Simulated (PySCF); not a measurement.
**One shape, several levels: HMn (MnH)**

Aim: a comparison of 6 runs (U-r2SCAN/STO-6G, UB3LYP/STO-6G, UPBE/STO-6G, USVWN5/STO-6G, ROCCSD(T)/STO-6G, FCI/STO-6G) of HMn (MnH). The job is set up through a Python script.

Program for the calculation: PySCF 2.14.0.

## 1. The structure to begin with

HMn: 2 atoms, total charge 0, spin state septet. SMILES: `[H][Mn]`. The start is not the relaxed shape.

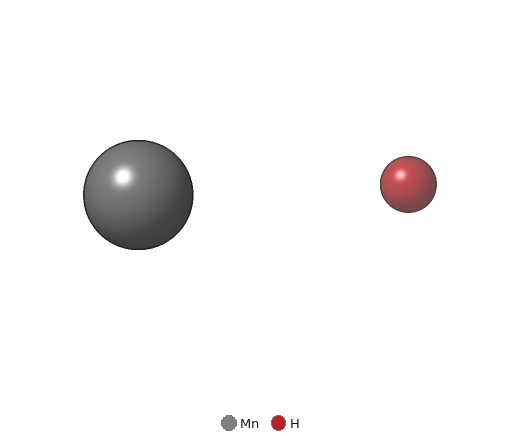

Viewed from a chosen angle; manganese grey, hydrogen red.

## 2. A single-point energy at U-r2SCAN/STO-6G (run 1)

Contents of calc.py:

```python
from pyscf import gto, dft

molecule = gto.M(
    atom='''
Mn     0.001474     0.028890    -3.989747
H     -0.000567    -0.011112     1.534533
''',
    spin=6,
    verbose=3,
    unit='bohr',
    max_memory=1860,
    basis='sto-6g',
)

mf = dft.UKS(molecule)
mf.xc = 'r2scan'
mf.conv_tol = 1e-10
mf.grids.level = 5
mf.kernel()
if not mf.converged:
    mf = mf.newton().run(mf.mo_coeff, mf.mo_occ)

etot = mf.e_tot
print('E = %.10f Eh' % etot)
```

Command:

```sh
$ OMP_NUM_THREADS=1 python calc.py
```

What it wrote:

```text
WARN: HOMO 0.793624141773713 >= LUMO 0.021666100679083

WARN: HOMO -0.367732419242319 >= LUMO -1.26576538416512

WARN: HOMO 0.16048133139578 >= LUMO 0.0726650563343013

WARN: HOMO -0.076565159796803 >= LUMO -0.111706290764618

WARN: HOMO -0.0847832344560925 >= LUMO -0.150668895981191

WARN: HOMO -0.0842767725325864 >= LUMO -0.149022824306027

WARN: HOMO -0.0812077857337938 >= LUMO -0.110538805251977

WARN: HOMO -0.0336141365546931 >= LUMO -0.0329171967264235

WARN: HOMO 0.0211238750623417 >= LUMO -0.000885337888850535

WARN: HOMO 0.0604525898130112 >= LUMO 0.00524141761991959

WARN: HOMO 0.0517455389408578 >= LUMO -0.00624946022453005

WARN: HOMO 0.0590836105083206 >= LUMO -0.00378144720133955

WARN: HOMO 0.0390866401850476 >= LUMO 0.000814678283254655

WARN: HOMO 0.00990389562026593 >= LUMO 0.0027571290677269

WARN: HOMO 0.0200876170551487 >= LUMO 0.0158440265693893

WARN: HOMO 0.0647772742261131 >= LUMO 0.0395161248060435

WARN: HOMO 0.0615708907547451 >= LUMO 0.0319449735263012

WARN: HOMO 0.0582450321660199 >= LUMO 0.0323326142969927

WARN: HOMO 0.0569805789867164 >= LUMO 0.0314685403091292

WARN: HOMO 0.0556866024331569 >= LUMO 0.0307816634895549

WARN: HOMO 0.055489843411969 >= LUMO 0.0303474238903482

WARN: HOMO 0.0564166832699555 >= LUMO 0.0303615084795026

WARN: HOMO 0.0565325902466376 >= LUMO 0.030212009595547

WARN: HOMO 0.0562755853429591 >= LUMO 0.0301295488511806

WARN: HOMO 0.0564569643499803 >= LUMO 0.030169257493555

WARN: HOMO 0.0562956247646367 >= LUMO 0.0301963424734167

WARN: HOMO 0.0560214728559187 >= LUMO 0.030139997357294

WARN: HOMO 0.055884771915191 >= LUMO 0.0300875412343936

WARN: HOMO 0.0557835984387758 >= LUMO 0.0300273448965995

WARN: HOMO 0.0557799627967373 >= LUMO 0.0300464086375812

WARN: HOMO 0.0557720013834991 >= LUMO 0.030045954193441

WARN: HOMO 0.0557605266113492 >= LUMO 0.0300507352031443

WARN: HOMO 0.0557754662189506 >= LUMO 0.0300440804982263

WARN: HOMO 0.0557802932411235 >= LUMO 0.0300443811644896

WARN: HOMO 0.0557812466627731 >= LUMO 0.0300423301090244

WARN: HOMO 0.0557817100541612 >= LUMO 0.0300430920378376

WARN: HOMO 0.0557830114180848 >= LUMO 0.0300445891301524

WARN: HOMO 0.0557815917713885 >= LUMO 0.0300460650833607

WARN: HOMO 0.0557818974379185 >= LUMO 0.0300439534958123

WARN: HOMO 0.0557823645157473 >= LUMO 0.0300440949981151

WARN: HOMO 0.0557823175526848 >= LUMO 0.0300441808260684

WARN: HOMO 0.0557820307711401 >= LUMO 0.0300443833386377

WARN: HOMO 0.0557819438639756 >= LUMO 0.0300443997727537

WARN: HOMO 0.0557826328034986 >= LUMO 0.0300446744040264

converged SCF energy = -1146.45382891051  <S^2> = 12.054037  2S+1 = 7.0154221
E = -1146.4538289105 Eh
```

It took 9.3 s on 1 thread of Arm Neoverse V2, shared host; peak memory 0.19 GiB.

## 3. A single-point energy at UB3LYP/STO-6G (run 2)

Contents of run.py:

```python
from pyscf import gto, dft

mol = gto.Mole()
mol.atom = [
    ('Mn', (0.000780, 0.015288, -2.111283)),
    ('H', (-0.000300, -0.005880, 0.812040)),
]
mol.basis = 'sto-6g'
mol.verbose = 4
mol.spin = 6
mol.max_memory = 1860
mol.build()

calc0 = dft.UKS(mol)
calc0.xc = 'b3lyp'
calc0.conv_tol = 1e-10
calc0.grids.level = 5
calc0.kernel()
if not calc0.converged:
    calc0 = calc0.newton().run(calc0.mo_coeff, calc0.mo_occ)

e_tot = calc0.e_tot
print('Final energy', e_tot)
```

Command:

```sh
$ OMP_NUM_THREADS=1 python run.py
```

What it wrote:

```text
PySCF version 2.14.0

[INPUT] num. atoms = 2
[INPUT] num. electrons = 26
[INPUT] charge = 0
[INPUT] spin (= nelec alpha-beta = 2S) = 6
[INPUT] symmetry False subgroup None
[INPUT] Mole.unit = angstrom
[INPUT] Symbol           X                Y                Z      unit          X                Y                Z       unit  Magmom
[INPUT]  1 Mn     0.000780000000   0.015288000000  -2.111283000000 AA    0.001473986377   0.028890132992  -3.989746641450 Bohr   0.0
[INPUT]  2 H     -0.000300000000  -0.005880000000   0.812040000000 AA   -0.000566917837  -0.011111589612   1.534533202192 Bohr   0.0

nuclear repulsion = 4.52535780461237
number of shells = 9
number of NR pGTOs = 114
number of NR cGTOs = 19
basis = sto-6g
ecp = {}

[... 32 lines left out ...]
[... the frontier-level lines of each cycle are left out ...]
[... 9 lines left out ...]
[... 11 lines left out ...]
[... 11 lines left out ...]
[... 61 lines left out ...]
SCF not converged.
[... 76 lines left out ...]
converged SCF energy = -1146.43533029321  <S^2> = 12.015178  2S+1 = 7.0043351
Final energy -1146.435330293215
```

It took 26 s on 1 thread of Arm Neoverse V2, shared host; peak memory 0.26 GiB.

Runs 3 to 5 aren't shown in full; the table further down has their settings and results.

## 4. The energy at FCI/STO-6G (run 6)

Contents of run.py:

```python
from pyscf import gto, scf, mcscf

molecule = gto.M(
    atom=[
    ('Mn', (0.000780, 0.015288, -2.111283)),
    ('H', (-0.000300, -0.005880, 0.812040)),
],
    spin=6,
    max_memory=1860,
    verbose=4,
    basis='sto-6g',
)

mf = scf.ROHF(molecule)
mf.conv_tol = 1e-10
mf.kernel()
if not mf.converged:
    mf = mf.newton().run(mf.mo_coeff, mf.mo_occ)

cas = mcscf.CASCI(mf, mf.mo_coeff.shape[-1] - 5, (molecule.nelec[0] - 5, molecule.nelec[1] - 5))  # full CI above the frozen core
cas.fix_spin_(ss=12.0)
cas.kernel()
e_final = cas.e_tot
print(f'total energy: {e_final:.8f} hartree')
```

Command:

```sh
$ OMP_NUM_THREADS=1 python run.py
```

What it wrote:

```text
PySCF version 2.14.0

[INPUT] num. atoms = 2
[INPUT] num. electrons = 26
[INPUT] charge = 0
[INPUT] spin (= nelec alpha-beta = 2S) = 6
[INPUT] symmetry False subgroup None
[INPUT] Mole.unit = angstrom
[INPUT] Symbol           X                Y                Z      unit          X                Y                Z       unit  Magmom
[INPUT]  1 Mn     0.000780000000   0.015288000000  -2.111283000000 AA    0.001473986377   0.028890132992  -3.989746641450 Bohr   0.0
[INPUT]  2 H     -0.000300000000  -0.005880000000   0.812040000000 AA   -0.000566917837  -0.011111589612   1.534533202192 Bohr   0.0

nuclear repulsion = 4.52535780461237
number of shells = 9
number of NR pGTOs = 114
number of NR cGTOs = 19
basis = sto-6g
ecp = {}

[... 18 lines left out ...]
WARN: HOMO 0.726507424543003 >= LUMO 0.726511784618656
[... 3 lines left out ...]
WARN: HOMO -0.253554108290231 >= LUMO -0.253554108289774
[... 3 lines left out ...]
WARN: HOMO 0.222205899441188 >= LUMO -0.120888832767379
[... 3 lines left out ...]
WARN: HOMO 0.170615546165967 >= LUMO -0.0919945128724794
[... 3 lines left out ...]
WARN: HOMO 0.129589582465388 >= LUMO 0.0049292654183635
[... 3 lines left out ...]
WARN: HOMO 0.106307417715146 >= LUMO 0.0746132436510005
[... 31 lines left out ...]
SCF not converged.
SCF energy = -1145.40586737937
[... 45 lines left out ...]
WARN: HOMO 0.3715100414417527 > LUMO 0.2941455248492393 was found in the canonicalized orbitals.

converged SCF energy = -1145.45001461612

******** <class 'pyscf.mcscf.casci.CASCI'> ********
CAS (11e+5e, 14o), ncore = 5, nvir = 0
natorb = False
canonicalization = True
sorting_mo_energy = False
******** <class 'pyscf.fci.addons.SpinPenaltyFCISolver'> ********
max. cycles = 200
conv_tol = 1e-08
davidson only = True
linear dependence = 1e-12
level shift = 0.001
max iter space = 12
nroots = 1
pspace_size = 400
spin = None
Density matrix diagonal elements [1.99964037 1.99365453 1.99365453 1.99367169 1.86690039 0.99980037
 1.00046126 1.00046061 0.9998684  0.99986899 1.00001764 0.04770564
 0.04770622 0.05658933]
CASCI converged
CASCI E = -1145.53394209136  E(CI) = -105.012402505617  S^2 = 12.0000000
total energy: -1145.53394209 hartree
```

Run time: 43 s. Hardware: 1 thread of Arm Neoverse V2, shared host; peak memory 0.29 GiB.

## 5. All runs side by side

```
run             level  integration grid  frozen core orbitals   energy (Eh)  dipole moment (D) of the reference    ⟨S²⟩  wall time
  1   U-r2SCAN/STO-6G                 5                     –  -1146.453829                                0.66  12.054      9.3 s
  2     UB3LYP/STO-6G                 5                     –  -1146.435330                                0.58  12.015       26 s
  3       UPBE/STO-6G                 5                     –  -1146.147094                                0.48  12.014       22 s
  4     USVWN5/STO-6G                 5                     –  -1143.877944                                0.42  12.009       12 s
  5  ROCCSD(T)/STO-6G                 –                     5  -1145.533717                                0.10  12.000      1.1 s
  6        FCI/STO-6G                 –                     5  -1145.533942                                0.10       –       43 s
```

## 6. Outcome

| quantity | value |
| --- | --- |
| run 6: total energy | -1145.53394 Eh |
| run 6: dipole moment (Hartree–Fock density) | 0.10 D |
| run 6: correlation energy (5 core orbitals frozen) | -83.9 mEh |

**Reading.** Against full CI in this basis: ROCCSD(T) +0.2 mEh. Among the runs that give it from their own density at one geometry, the dipole moment runs from 0.42 D (USVWN5/STO-6G) to 0.66 D (U-r2SCAN/STO-6G). Totals of different functionals can't be ranked against each other. All runs together took 1.9 min, the longest 43 s.
